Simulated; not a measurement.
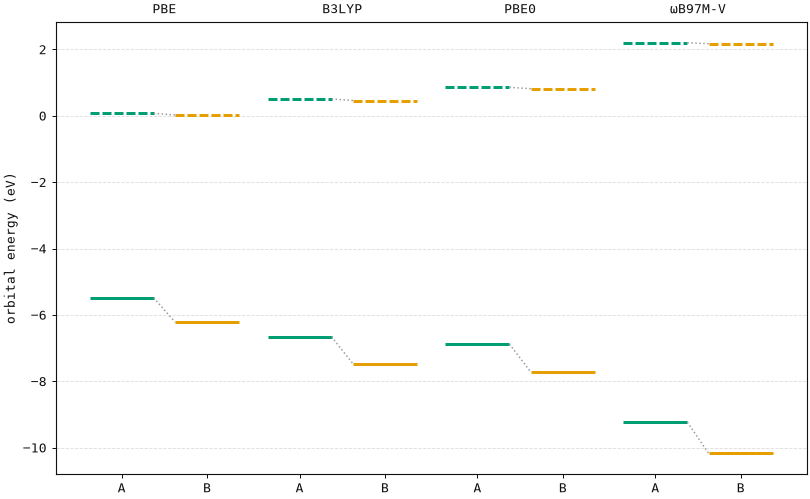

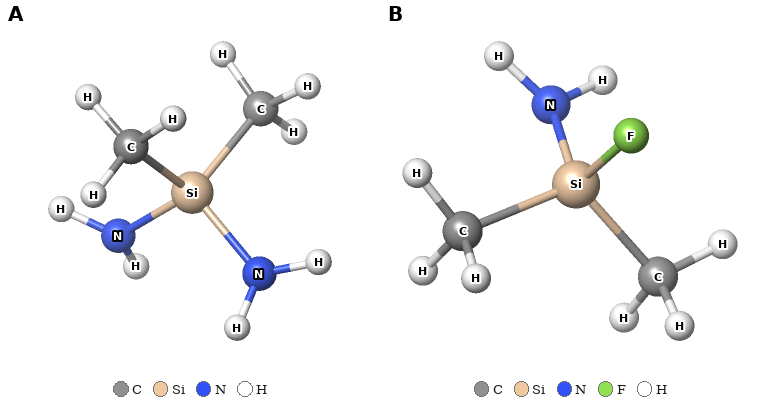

One change: A, C₂H₁₀N₂Si (SMILES C[Si](C)(N)N), becomes B, C₂H₈FNSi (SMILES C[Si](C)(N)F). NH₂ on Si is replaced by F. HOMO (solid) and LUMO (dashed) computed in def2-TZVPP at PBE0-D4/def2-TZVP geometries, both minima by their frequencies, gas phase. Empty levels above zero depend strongly on the basis.

What does the change do to HOMO and LUMO?

Answer. PBE: the HOMO falls by 0.73 eV, the LUMO falls by 0.05 eV, and the separation goes from 5.56 to 6.24 eV. B3LYP: the HOMO falls by 0.81 eV, the LUMO falls by 0.05 eV, and the separation goes from 7.17 to 7.93 eV. PBE0: the HOMO falls by 0.84 eV, the LUMO falls by 0.04 eV, and the separation goes from 7.74 to 8.54 eV. ωB97M-V: the HOMO falls by 0.94 eV, the LUMO falls by 0.03 eV, and the separation goes from 11.43 to 12.35 eV.

Do the functionals agree on the effect?

Answer. They agree on the direction for both levels; the HOMO shift lies between −0.94 and −0.73 eV and the LUMO shift between −0.05 and −0.03 eV, while the separations themselves differ by up to 6.1 eV between functionals.
